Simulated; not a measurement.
# Run report: BSiH3SO, molecular dynamics (part 1 of 3)

System: BSiH3SO.
Method: RKS BHLYP-D4/cc-pVDZ.

It belongs to a series of runs on one base structure; here: dynamics from the highest image of the converged band. Figures and captions count atoms from 1; the log counts them from 0 in places.

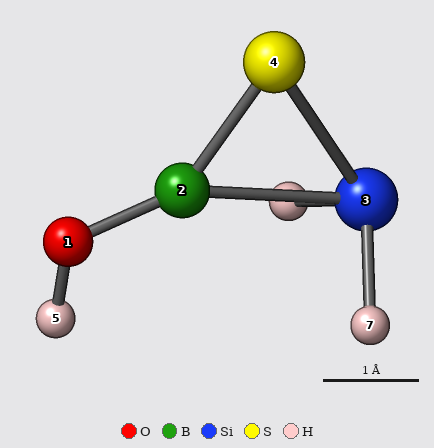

**Figure 1.** The starting structure (ball-and-stick view, seen at a tilt; atoms are numbered from 1 in the order of the input). Bond lengths as drawn: B–O 1.33 Å, B–S 1.73 Å, B–Si 2.15 Å, H–O 0.96 Å, H–Si 1.49 Å and S–Si 2.24 Å.

Input:
```yaml
crystal:
  periodic: [false, false, false]
  atoms:
    - { symbol: O, position_ang: [-0.819464, 1.366027, -0.866568] }
    - { symbol: B, position_ang: [-0.504489, 0.127099, -0.506332] }
    - { symbol: Si, position_ang: [0.683888, -1.1725, 0.724588] }
    - { symbol: S, position_ang: [-0.896642, -1.527761, -0.826505] }
    - { symbol: H, position_ang: [-0.327143, 2.040446, -0.400246] }
    - { symbol: H, position_ang: [0.059276, -0.378613, 1.818366] }
    - { symbol: H, position_ang: [1.804576, -0.454697, 0.056697] }
basis:
  gaussian: { orbitals: cc-pVDZ }
hamiltonian:
  xc: { name: BHLYP }
  dispersion: d4
md:
  timestep: 0.5
  n_steps: 200
  ensemble: nve
  temperature: 100.0
  initial_velocities: maxwell_boltzmann
  seed: 3581
```

Machine: 1 thread of Intel Xeon @ 2.70GHz, 189 GiB of memory available, shared host.

Command:
```bash
dft run input.yaml --threads 1 --pin off --max-ram 2048MiB --backend cpu --events-out ev --progress --plain --runs-dir out
```

Log:
```
Engine: dft, x86_64-unknown-linux-gnu
Functional definition: BHLYP
  parameter a = 0.5
  exchange = (1 - a)*b88_x + a*exact_x
  correlation = lyp_c
858 factors; integrals over basis functions are off by at most 2.9e-4 eV
mean field evaluation 1: about -21481.4528 eV, gradient 3.6e1 eV
mean field evaluation 2: about -21480.5051 eV, gradient 4.3e1 eV
mean field evaluation 4: about -21483.9597 eV, gradient 1.1e0 eV
mean field evaluation 8: about -21484.0350 eV, gradient 3.8e-2 eV
mean field evaluation 16: about -21484.0350 eV, gradient 1.8e-5 eV
mean field -21484.03504176 eV, -789.5237253826 hartree, gradient 1.8e-5 eV, S^2 0.000000; 0 other end points of the search recorded, 0 dependent functions left out
the calculation of the forces begins
reference -21484.03519684 eV, -789.5237310817 hartree; 23, 23 occupied and 56, 56 virtual orbitals, 858 factors
md step     0: t =     0.00 fs  T =   100.0 K  F+E_penalty+E_count = -21484.25842730 eV  E_kin = 0.064630 eV  conserved = -21484.19379730 eV  (28 SCF iters)
these checks for a lower state are left out or cut short: starts, cluster_reference, orbital_swaps, neighbouring_geometries, increment
858 factors; integrals over basis functions are off by at most 2.9e-4 eV
mean field -21484.03447150 eV, -789.5237044259 hartree, gradient 2.7e-5 eV, S^2 0.000000; 0 other end points of the search recorded, 0 dependent functions left out
the calculation of the forces begins
reference -21484.03462668 eV, -789.5237101290 hartree; 23, 23 occupied and 56, 56 virtual orbitals, 858 factors
md step     1: t =     0.50 fs  T =    99.1 K  F+E_penalty+E_count = -21484.25781167 eV  E_kin = 0.064023 eV  conserved = -21484.19378889 eV  (26 SCF iters)
[... from here on the SCF iterations and repeated set-up lines of each step are left out, up to the last step ...]
md step     2: t =     1.00 fs  T =    96.3 K  F+E_penalty+E_count = -21484.25599060 eV  E_kin = 0.062221 eV  conserved = -21484.19376932 eV  (26 SCF iters)
md step     3: t =     1.50 fs  T =    92.1 K  F+E_penalty+E_count = -21484.25326522 eV  E_kin = 0.059521 eV  conserved = -21484.19374432 eV  (26 SCF iters)
md step     4: t =     2.00 fs  T =    87.1 K  F+E_penalty+E_count = -21484.25002444 eV  E_kin = 0.056304 eV  conserved = -21484.19371998 eV  (26 SCF iters)
md step     5: t =     2.50 fs  T =    81.9 K  F+E_penalty+E_count = -21484.24664802 eV  E_kin = 0.052947 eV  conserved = -21484.19370114 eV  (26 SCF iters)
md step     6: t =     3.00 fs  T =    77.0 K  F+E_penalty+E_count = -21484.24343539 eV  E_kin = 0.049747 eV  conserved = -21484.19368872 eV  (26 SCF iters)
md step     7: t =     3.50 fs  T =    72.6 K  F+E_penalty+E_count = -21484.24058467 eV  E_kin = 0.046903 eV  conserved = -21484.19368194 eV  (26 SCF iters)
md step     8: t =     4.00 fs  T =    68.9 K  F+E_penalty+E_count = -21484.23820786 eV  E_kin = 0.044529 eV  conserved = -21484.19367858 eV  (26 SCF iters)
md step     9: t =     4.50 fs  T =    66.0 K  F+E_penalty+E_count = -21484.23636107 eV  E_kin = 0.042683 eV  conserved = -21484.19367763 eV  (26 SCF iters)
md step    10: t =     5.00 fs  T =    64.0 K  F+E_penalty+E_count = -21484.23505971 eV  E_kin = 0.041380 eV  conserved = -21484.19367970 eV  (26 SCF iters)
md step    11: t =     5.50 fs  T =    62.8 K  F+E_penalty+E_count = -21484.23426940 eV  E_kin = 0.040583 eV  conserved = -21484.19368643 eV  (26 SCF iters)
md step    12: t =     6.00 fs  T =    62.2 K  F+E_penalty+E_count = -21484.23388192 eV  E_kin = 0.040183 eV  conserved = -21484.19369897 eV  (26 SCF iters)
md step    13: t =     6.50 fs  T =    61.9 K  F+E_penalty+E_count = -21484.23369853 eV  E_kin = 0.039982 eV  conserved = -21484.19371660 eV  (26 SCF iters)
md step    14: t =     7.00 fs  T =    61.4 K  F+E_penalty+E_count = -21484.23344228 eV  E_kin = 0.039706 eV  conserved = -21484.19373616 eV  (26 SCF iters)
md step    15: t =     7.50 fs  T =    60.4 K  F+E_penalty+E_count = -21484.23280848 eV  E_kin = 0.039056 eV  conserved = -21484.19375257 eV  (26 SCF iters)
md step    16: t =     8.00 fs  T =    58.5 K  F+E_penalty+E_count = -21484.23154425 eV  E_kin = 0.037784 eV  conserved = -21484.19376048 eV  (26 SCF iters)
md step    17: t =     8.50 fs  T =    55.4 K  F+E_penalty+E_count = -21484.22953155 eV  E_kin = 0.035775 eV  conserved = -21484.19375642 eV  (26 SCF iters)
md step    18: t =     9.00 fs  T =    51.2 K  F+E_penalty+E_count = -21484.22684030 eV  E_kin = 0.033100 eV  conserved = -21484.19374072 eV  (26 SCF iters)
md step    19: t =     9.50 fs  T =    46.4 K  F+E_penalty+E_count = -21484.22372379 eV  E_kin = 0.030007 eV  conserved = -21484.19371724 eV  (26 SCF iters)
md step    20: t =    10.00 fs  T =    41.6 K  F+E_penalty+E_count = -21484.22055380 eV  E_kin = 0.026860 eV  conserved = -21484.19369334 eV  (26 SCF iters)
md step    21: t =    10.50 fs  T =    37.2 K  F+E_penalty+E_count = -21484.21771164 eV  E_kin = 0.024036 eV  conserved = -21484.19367519 eV  (28 SCF iters)
md step    22: t =    11.00 fs  T =    33.8 K  F+E_penalty+E_count = -21484.21548420 eV  E_kin = 0.021817 eV  conserved = -21484.19366730 eV  (26 SCF iters)
md step    23: t =    11.50 fs  T =    31.5 K  F+E_penalty+E_count = -21484.21399750 eV  E_kin = 0.020328 eV  conserved = -21484.19366998 eV  (26 SCF iters)
md step    24: t =    12.00 fs  T =    30.2 K  F+E_penalty+E_count = -21484.21321199 eV  E_kin = 0.019532 eV  conserved = -21484.19368031 eV  (26 SCF iters)
md step    25: t =    12.50 fs  T =    29.8 K  F+E_penalty+E_count = -21484.21296745 eV  E_kin = 0.019274 eV  conserved = -21484.19369393 eV  (26 SCF iters)
md step    26: t =    13.00 fs  T =    29.9 K  F+E_penalty+E_count = -21484.21304920 eV  E_kin = 0.019342 eV  conserved = -21484.19370708 eV  (27 SCF iters)
md step    27: t =    13.50 fs  T =    30.2 K  F+E_penalty+E_count = -21484.21324552 eV  E_kin = 0.019527 eV  conserved = -21484.19371802 eV  (27 SCF iters)
md step    28: t =    14.00 fs  T =    30.4 K  F+E_penalty+E_count = -21484.21337897 eV  E_kin = 0.019653 eV  conserved = -21484.19372610 eV  (27 SCF iters)
md step    29: t =    14.50 fs  T =    30.3 K  F+E_penalty+E_count = -21484.21331578 eV  E_kin = 0.019584 eV  conserved = -21484.19373146 eV  (27 SCF iters)
md step    30: t =    15.00 fs  T =    29.8 K  F+E_penalty+E_count = -21484.21296431 eV  E_kin = 0.019230 eV  conserved = -21484.19373395 eV  (27 SCF iters)
md step    31: t =    15.50 fs  T =    28.7 K  F+E_penalty+E_count = -21484.21227833 eV  E_kin = 0.018546 eV  conserved = -21484.19373274 eV  (27 SCF iters)
md step    32: t =    16.00 fs  T =    27.1 K  F+E_penalty+E_count = -21484.21127148 eV  E_kin = 0.017545 eV  conserved = -21484.19372642 eV  (27 SCF iters)
md step    33: t =    16.50 fs  T =    25.3 K  F+E_penalty+E_count = -21484.21003931 eV  E_kin = 0.016325 eV  conserved = -21484.19371417 eV  (27 SCF iters)
md step    34: t =    17.00 fs  T =    23.3 K  F+E_penalty+E_count = -21484.20877258 eV  E_kin = 0.015076 eV  conserved = -21484.19369673 eV  (27 SCF iters)
md step    35: t =    17.50 fs  T =    21.8 K  F+E_penalty+E_count = -21484.20774492 eV  E_kin = 0.014068 eV  conserved = -21484.19367707 eV  (27 SCF iters)
md step    36: t =    18.00 fs  T =    21.0 K  F+E_penalty+E_count = -21484.20726459 eV  E_kin = 0.013605 eV  conserved = -21484.19366006 eV  (27 SCF iters)
md step    37: t =    18.50 fs  T =    21.6 K  F+E_penalty+E_count = -21484.20759815 eV  E_kin = 0.013947 eV  conserved = -21484.19365070 eV  (27 SCF iters)
md step    38: t =    19.00 fs  T =    23.6 K  F+E_penalty+E_count = -21484.20889242 eV  E_kin = 0.015240 eV  conserved = -21484.19365202 eV  (26 SCF iters)
md step    39: t =    19.50 fs  T =    27.0 K  F+E_penalty+E_count = -21484.21112695 eV  E_kin = 0.017463 eV  conserved = -21484.19366373 eV  (26 SCF iters)
md step    40: t =    20.00 fs  T =    31.6 K  F+E_penalty+E_count = -21484.21411815 eV  E_kin = 0.020436 eV  conserved = -21484.19368248 eV  (26 SCF iters)
md step    41: t =    20.50 fs  T =    36.9 K  F+E_penalty+E_count = -21484.21757142 eV  E_kin = 0.023868 eV  conserved = -21484.19370344 eV  (26 SCF iters)
md step    42: t =    21.00 fs  T =    42.4 K  F+E_penalty+E_count = -21484.22115624 eV  E_kin = 0.027434 eV  conserved = -21484.19372242 eV  (26 SCF iters)
md step    43: t =    21.50 fs  T =    47.7 K  F+E_penalty+E_count = -21484.22457253 eV  E_kin = 0.030835 eV  conserved = -21484.19373710 eV  (28 SCF iters)
md step    44: t =    22.00 fs  T =    52.4 K  F+E_penalty+E_count = -21484.22758814 eV  E_kin = 0.033841 eV  conserved = -21484.19374713 eV  (26 SCF iters)
md step    45: t =    22.50 fs  T =    56.2 K  F+E_penalty+E_count = -21484.23004604 eV  E_kin = 0.036293 eV  conserved = -21484.19375304 eV  (26 SCF iters)
md step    46: t =    23.00 fs  T =    59.0 K  F+E_penalty+E_count = -21484.23185590 eV  E_kin = 0.038101 eV  conserved = -21484.19375532 eV  (26 SCF iters)
md step    47: t =    23.50 fs  T =    60.7 K  F+E_penalty+E_count = -21484.23298770 eV  E_kin = 0.039234 eV  conserved = -21484.19375338 eV  (26 SCF iters)
md step    48: t =    24.00 fs  T =    61.5 K  F+E_penalty+E_count = -21484.23347934 eV  E_kin = 0.039734 eV  conserved = -21484.19374569 eV  (26 SCF iters)
md step    49: t =    24.50 fs  T =    61.5 K  F+E_penalty+E_count = -21484.23345705 eV  E_kin = 0.039726 eV  conserved = -21484.19373148 eV  (26 SCF iters)
md step    50: t =    25.00 fs  T =    61.0 K  F+E_penalty+E_count = -21484.23315096 eV  E_kin = 0.039440 eV  conserved = -21484.19371069 eV  (26 SCF iters)
md step    51: t =    25.50 fs  T =    60.7 K  F+E_penalty+E_count = -21484.23289052 eV  E_kin = 0.039204 eV  conserved = -21484.19368646 eV  (26 SCF iters)
md step    52: t =    26.00 fs  T =    61.0 K  F+E_penalty+E_count = -21484.23305881 eV  E_kin = 0.039395 eV  conserved = -21484.19366401 eV  (25 SCF iters)
md step    53: t =    26.50 fs  T =    62.4 K  F+E_penalty+E_count = -21484.23401070 eV  E_kin = 0.040361 eV  conserved = -21484.19364927 eV  (26 SCF iters)
md step    54: t =    27.00 fs  T =    65.5 K  F+E_penalty+E_count = -21484.23597711 eV  E_kin = 0.042330 eV  conserved = -21484.19364711 eV  (26 SCF iters)
md step    55: t =    27.50 fs  T =    70.1 K  F+E_penalty+E_count = -21484.23899120 eV  E_kin = 0.045333 eV  conserved = -21484.19365841 eV  (27 SCF iters)
md step    56: t =    28.00 fs  T =    76.1 K  F+E_penalty+E_count = -21484.24287378 eV  E_kin = 0.049194 eV  conserved = -21484.19367994 eV  (27 SCF iters)
md step    57: t =    28.50 fs  T =    82.9 K  F+E_penalty+E_count = -21484.24728667 eV  E_kin = 0.053582 eV  conserved = -21484.19370485 eV  (27 SCF iters)
md step    58: t =    29.00 fs  T =    89.9 K  F+E_penalty+E_count = -21484.25183719 eV  E_kin = 0.058111 eV  conserved = -21484.19372614 eV  (27 SCF iters)
md step    59: t =    29.50 fs  T =    96.6 K  F+E_penalty+E_count = -21484.25618887 eV  E_kin = 0.062450 eV  conserved = -21484.19373848 eV  (27 SCF iters)
md step    60: t =    30.00 fs  T =   102.7 K  F+E_penalty+E_count = -21484.26014056 eV  E_kin = 0.066399 eV  conserved = -21484.19374106 eV  (27 SCF iters)
md step    61: t =    30.50 fs  T =   108.2 K  F+E_penalty+E_count = -21484.26364618 eV  E_kin = 0.069911 eV  conserved = -21484.19373543 eV  (27 SCF iters)
md step    62: t =    31.00 fs  T =   113.0 K  F+E_penalty+E_count = -21484.26678651 eV  E_kin = 0.073061 eV  conserved = -21484.19372558 eV  (27 SCF iters)
md step    63: t =    31.50 fs  T =   117.6 K  F+E_penalty+E_count = -21484.26971100 eV  E_kin = 0.075996 eV  conserved = -21484.19371508 eV  (28 SCF iters)
md step    64: t =    32.00 fs  T =   122.0 K  F+E_penalty+E_count = -21484.27258310 eV  E_kin = 0.078877 eV  conserved = -21484.19370580 eV  (28 SCF iters)
md step    65: t =    32.50 fs  T =   126.6 K  F+E_penalty+E_count = -21484.27555037 eV  E_kin = 0.081853 eV  conserved = -21484.19369770 eV  (29 SCF iters)
md step    66: t =    33.00 fs  T =   131.6 K  F+E_penalty+E_count = -21484.27874474 eV  E_kin = 0.085055 eV  conserved = -21484.19368947 eV  (28 SCF iters)
md step    67: t =    33.50 fs  T =   137.1 K  F+E_penalty+E_count = -21484.28230228 eV  E_kin = 0.088622 eV  conserved = -21484.19367997 eV  (28 SCF iters)
md step    68: t =    34.00 fs  T =   143.4 K  F+E_penalty+E_count = -21484.28638028 eV  E_kin = 0.092711 eV  conserved = -21484.19366943 eV  (28 SCF iters)
md step    69: t =    34.50 fs  T =   150.8 K  F+E_penalty+E_count = -21484.29115117 eV  E_kin = 0.097491 eV  conserved = -21484.19366011 eV  (28 SCF iters)
md step    70: t =    35.00 fs  T =   159.5 K  F+E_penalty+E_count = -21484.29676627 eV  E_kin = 0.103111 eV  conserved = -21484.19365543 eV  (28 SCF iters, 3 dispersion substeps)
md step    71: t =    35.50 fs  T =   169.7 K  F+E_penalty+E_count = -21484.30330394 eV  E_kin = 0.109646 eV  conserved = -21484.19365798 eV  (28 SCF iters, 3 dispersion substeps)
md step    72: t =    36.00 fs  T =   181.1 K  F+E_penalty+E_count = -21484.31072991 eV  E_kin = 0.117062 eV  conserved = -21484.19366777 eV  (28 SCF iters, 3 dispersion substeps)
md step    73: t =    36.50 fs  T =   193.7 K  F+E_penalty+E_count = -21484.31889776 eV  E_kin = 0.125216 eV  conserved = -21484.19368173 eV  (28 SCF iters, 3 dispersion substeps)
md step    74: t =    37.00 fs  T =   207.2 K  F+E_penalty+E_count = -21484.32759577 eV  E_kin = 0.133901 eV  conserved = -21484.19369522 eV  (28 SCF iters, 3 dispersion substeps)
md step    75: t =    37.50 fs  T =   221.1 K  F+E_penalty+E_count = -21484.33662039 eV  E_kin = 0.142917 eV  conserved = -21484.19370382 eV  (28 SCF iters, 3 dispersion substeps)
md step    76: t =    38.00 fs  T =   235.4 K  F+E_penalty+E_count = -21484.34584380 eV  E_kin = 0.152138 eV  conserved = -21484.19370560 eV  (28 SCF iters, 3 dispersion substeps)
md step    77: t =    38.50 fs  T =   250.0 K  F+E_penalty+E_count = -21484.35524492 eV  E_kin = 0.161543 eV  conserved = -21484.19370150 eV  (27 SCF iters, 3 dispersion substeps)
md step    78: t =    39.00 fs  T =   264.9 K  F+E_penalty+E_count = -21484.36489454 eV  E_kin = 0.171200 eV  conserved = -21484.19369478 eV  (27 SCF iters, 3 dispersion substeps)
md step    79: t =    39.50 fs  T =   280.4 K  F+E_penalty+E_count = -21484.37490523 eV  E_kin = 0.181216 eV  conserved = -21484.19368939 eV  (27 SCF iters, 3 dispersion substeps)
md step    80: t =    40.00 fs  T =   296.6 K  F+E_penalty+E_count = -21484.38537038 eV  E_kin = 0.191682 eV  conserved = -21484.19368844 eV  (27 SCF iters, 3 dispersion substeps)
md step    81: t =    40.50 fs  T =   313.5 K  F+E_penalty+E_count = -21484.39631710 eV  E_kin = 0.202624 eV  conserved = -21484.19369319 eV  (27 SCF iters, 3 dispersion substeps)
md step    82: t =    41.00 fs  T =   331.1 K  F+E_penalty+E_count = -21484.40768783 eV  E_kin = 0.213985 eV  conserved = -21484.19370299 eV  (27 SCF iters, 3 dispersion substeps)
md step    83: t =    41.50 fs  T =   349.1 K  F+E_penalty+E_count = -21484.41935088 eV  E_kin = 0.225635 eV  conserved = -21484.19371616 eV  (27 SCF iters, 3 dispersion substeps)
md step    84: t =    42.00 fs  T =   367.3 K  F+E_penalty+E_count = -21484.43112666 eV  E_kin = 0.237395 eV  conserved = -21484.19373139 eV  (27 SCF iters, 3 dispersion substeps)
md step    85: t =    42.50 fs  T =   385.4 K  F+E_penalty+E_count = -21484.44280923 eV  E_kin = 0.249061 eV  conserved = -21484.19374844 eV  (26 SCF iters, 3 dispersion substeps)
md step    86: t =    43.00 fs  T =   402.9 K  F+E_penalty+E_count = -21484.45416957 eV  E_kin = 0.260401 eV  conserved = -21484.19376838 eV  (27 SCF iters, 3 dispersion substeps)
md step    87: t =    43.50 fs  T =   419.5 K  F+E_penalty+E_count = -21484.46493964 eV  E_kin = 0.271147 eV  conserved = -21484.19379225 eV  (28 SCF iters, 3 dispersion substeps)
md step    88: t =    44.00 fs  T =   434.7 K  F+E_penalty+E_count = -21484.47479579 eV  E_kin = 0.280976 eV  conserved = -21484.19381965 eV  (27 SCF iters, 3 dispersion substeps)
md step    89: t =    44.50 fs  T =   448.0 K  F+E_penalty+E_count = -21484.48336432 eV  E_kin = 0.289517 eV  conserved = -21484.19384732 eV  (33 SCF iters, 3 dispersion substeps)
md step    90: t =    45.00 fs  T =   458.6 K  F+E_penalty+E_count = -21484.49026638 eV  E_kin = 0.296396 eV  conserved = -21484.19387087 eV  (34 SCF iters, 3 dispersion substeps)
md step    91: t =    45.50 fs  T =   466.2 K  F+E_penalty+E_count = -21484.49518881 eV  E_kin = 0.301304 eV  conserved = -21484.19388494 eV  (33 SCF iters, 3 dispersion substeps)
md step    92: t =    46.00 fs  T =   470.5 K  F+E_penalty+E_count = -21484.49795914 eV  E_kin = 0.304072 eV  conserved = -21484.19388683 eV  (34 SCF iters, 3 dispersion substeps)
md step    93: t =    46.50 fs  T =   471.5 K  F+E_penalty+E_count = -21484.49858701 eV  E_kin = 0.304710 eV  conserved = -21484.19387696 eV  (33 SCF iters, 3 dispersion substeps)
md step    94: t =    47.00 fs  T =   469.4 K  F+E_penalty+E_count = -21484.49725763 eV  E_kin = 0.303399 eV  conserved = -21484.19385868 eV  (33 SCF iters, 3 dispersion substeps)
md step    95: t =    47.50 fs  T =   464.9 K  F+E_penalty+E_count = -21484.49428148 eV  E_kin = 0.300445 eV  conserved = -21484.19383676 eV  (33 SCF iters, 3 dispersion substeps)
md step    96: t =    48.00 fs  T =   458.3 K  F+E_penalty+E_count = -21484.49002331 eV  E_kin = 0.296208 eV  conserved = -21484.19381519 eV  (34 SCF iters, 3 dispersion substeps)
md step    97: t =    48.50 fs  T =   450.3 K  F+E_penalty+E_count = -21484.48484016 eV  E_kin = 0.291044 eV  conserved = -21484.19379627 eV  (34 SCF iters, 3 dispersion substeps)
md step    98: t =    49.00 fs  T =   441.4 K  F+E_penalty+E_count = -21484.47904824 eV  E_kin = 0.285268 eV  conserved = -21484.19377996 eV  (34 SCF iters, 3 dispersion substeps)
md step    99: t =    49.50 fs  T =   431.9 K  F+E_penalty+E_count = -21484.47292486 eV  E_kin = 0.279161 eV  conserved = -21484.19376420 eV  (33 SCF iters, 3 dispersion substeps)
md step   100: t =    50.00 fs  T =   422.4 K  F+E_penalty+E_count = -21484.46673617 eV  E_kin = 0.272989 eV  conserved = -21484.19374696 eV  (33 SCF iters, 3 dispersion substeps)
md step   101: t =    50.50 fs  T =   413.2 K  F+E_penalty+E_count = -21484.46076604 eV  E_kin = 0.267039 eV  conserved = -21484.19372752 eV  (34 SCF iters, 3 dispersion substeps)
md step   102: t =    51.00 fs  T =   404.8 K  F+E_penalty+E_count = -21484.45532444 eV  E_kin = 0.261617 eV  conserved = -21484.19370771 eV  (34 SCF iters, 3 dispersion substeps)
md step   103: t =    51.50 fs  T =   397.7 K  F+E_penalty+E_count = -21484.45072074 eV  E_kin = 0.257031 eV  conserved = -21484.19369022 eV  (26 SCF iters, 3 dispersion substeps)
md step   104: t =    52.00 fs  T =   392.3 K  F+E_penalty+E_count = -21484.44721490 eV  E_kin = 0.253536 eV  conserved = -21484.19367893 eV  (26 SCF iters, 3 dispersion substeps)
md step   105: t =    52.50 fs  T =   388.8 K  F+E_penalty+E_count = -21484.44496563 eV  E_kin = 0.251291 eV  conserved = -21484.19367485 eV  (27 SCF iters, 3 dispersion substeps)
md step   106: t =    53.00 fs  T =   387.3 K  F+E_penalty+E_count = -21484.44401275 eV  E_kin = 0.250336 eV  conserved = -21484.19367652 eV  (34 SCF iters, 3 dispersion substeps)
md step   107: t =    53.50 fs  T =   387.8 K  F+E_penalty+E_count = -21484.44430414 eV  E_kin = 0.250624 eV  conserved = -21484.19368025 eV  (34 SCF iters, 3 dispersion substeps)
```

Time and hardware: the BHLYP-D4/cc-pVDZ dynamics run behind this (7 atoms in its input) took 11 min of wall time on one thread of Intel Xeon at 2.7 GHz. The machine was shared, and the program was a development build.
